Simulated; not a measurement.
C₂H₉ClGaP

```yaml
atoms:
  - { symbol: C, position_ang: [-1.8093, 1.0603, 0.1793] }
  - { symbol: Ga, position_ang: [0.0824, 0.6348, -0.1618] }
  - { symbol: C, position_ang: [1.6212, 0.8292, 1.0510] }
  - { symbol: P, position_ang: [0.0365, -1.9062, -0.6449] }
  - { symbol: Cl, position_ang: [0.6430, 0.8647, -2.3048] }
  - { symbol: H, position_ang: [-2.1558, 0.6266, 1.1202] }
  - { symbol: H, position_ang: [-1.9315, 2.1444, 0.2446] }
  - { symbol: H, position_ang: [-2.4440, 0.7012, -0.6322] }
  - { symbol: H, position_ang: [2.5148, 0.3695, 0.6261] }
  - { symbol: H, position_ang: [1.4222, 0.3830, 2.0280] }
  - { symbol: H, position_ang: [1.8316, 1.8907, 1.2036] }
  - { symbol: H, position_ang: [-0.2583, -2.9923, 0.2117] }
  - { symbol: H, position_ang: [1.2482, -2.3865, -1.1784] }
  - { symbol: H, position_ang: [-0.8140, -2.2486, -1.7138] }
```

Geometry: PBE0-D4/def2-TZVP.

Computed with RKS PBE0-D4/def2-TZVPP.

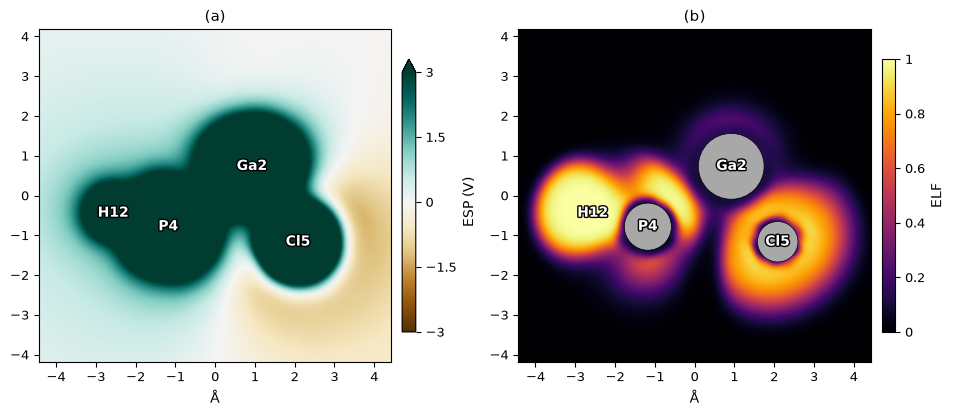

Figure 1. (a) molecular electrostatic potential; (b) electron localisation function on the plane of atoms P4, Ga2 and Cl5. Grey discs cover the atomic cores in the ELF map.

### Interpret the plot.

Atoms in the plane: Ga, P, Cl and H.
Ga–Cl (2.23 Å): the ELF peaks at about 0.85 in the valence shell of Cl, 0.9 Å from its nucleus, and is about 0.55 at the midpoint.
Ga–P (2.59 Å): the ELF peaks at about 1 in the valence shell of P, 0.9 Å from its nucleus, and is about 0.75 at the midpoint.
P–H (1.41 Å): the ELF climbs to about 1 towards the hydrogen, as it does in any bond to H.
The ELF also peaks beside Cl5, away from the bonds: lone-pair regions.
In this plane, outside the dense part of the molecule, the potential is most negative (−1.3 V) near Cl5.

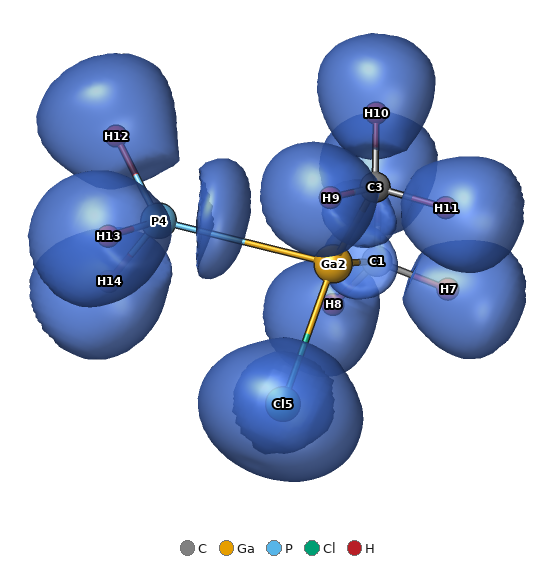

Figure 2. Isosurface of the electron localisation function at 0.8 (blue), seen from one side. Only the valence region is drawn (cores and ρ < 0.01 e/Å³ removed).

### Identify the bonds, lone pairs and shells in this picture.

The surface consists of nine regions around hydrogen nuclei, two lobes of the valence shell of C pointing towards Ga (polar bonds), one region wrapped around Cl (its valence shell) and one region wrapped around P (its valence shell). Along the contacts the grid gives the following. C–Ga (1.97 Å): the ELF peaks at about 0.90 in the valence shell of C, 0.6 Å from its nucleus, and is about 0.55 at the midpoint.

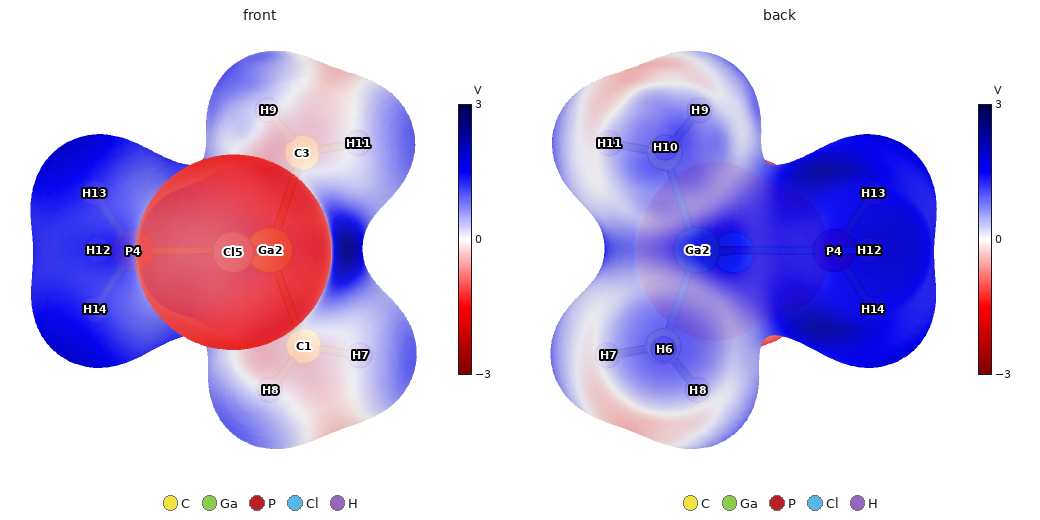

Figure 3. The molecular electrostatic potential painted on the density surface at 0.004 e/bohr³, seen from the front and from behind; the colour scale runs from red (negative) to blue (positive).

### Describe the electrostatic potential map.

The most negative region (about −1.3 V) lies over Cl5, the most positive (about +2.2 V) over Ga2 and P4.

Timing: the PBE0-D4/def2-TZVPP single point behind this (14 atoms in its input) needed 8 s of wall time on 4 threads of Arm Neoverse V2. The command was `dft run in.yaml --threads 4 --pin off --events-out ev --progress --plain --max-ram 11315MiB`. The host was shared, and the program was a development build.
